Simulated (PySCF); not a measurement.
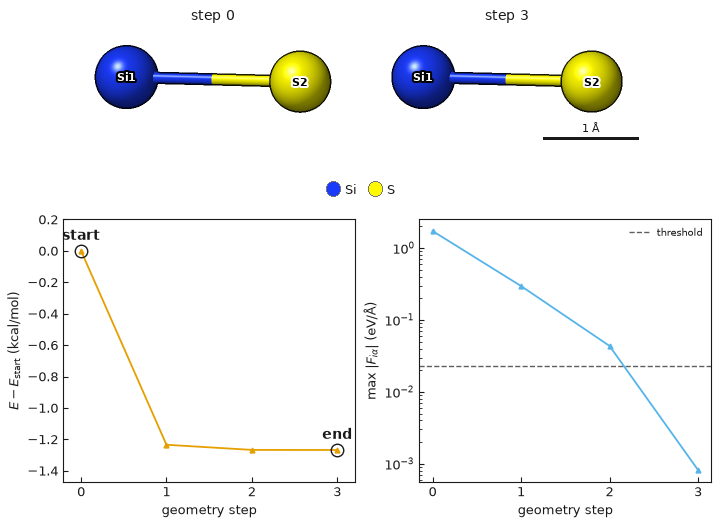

First and last geometry of a relaxation of SiS, with the history of the run. Style: ball-and-stick. Shown at a tilt.

The start comes from GFN2-xTB.

Computed with PBE0-D3(BJ)/def2-SVP geometry optimisation, gas phase in PySCF 2.14.0, density-fitted response routines. 

Q: Read the history and describe the run.

A: It converged. After 3 geometry steps the energy has fallen by 1.27 kcal/mol. Largest force component: 1.7 eV/Å at the start, 0.00082 eV/Å at the end. The largest moves after the best rigid fit, 0.030 Å, are those of Si1 and S2. By element the largest moves are Si 0.030 Å, S 0.030 Å. Some distances before and after: Si1–S2 2.000 → 1.940 Å.

Time and hardware: the PBE0-D3(BJ)/def2-SVP geometry optimisation behind this (2 atoms in its input) took 2.5 s (wall time) on one thread (processor not recorded).
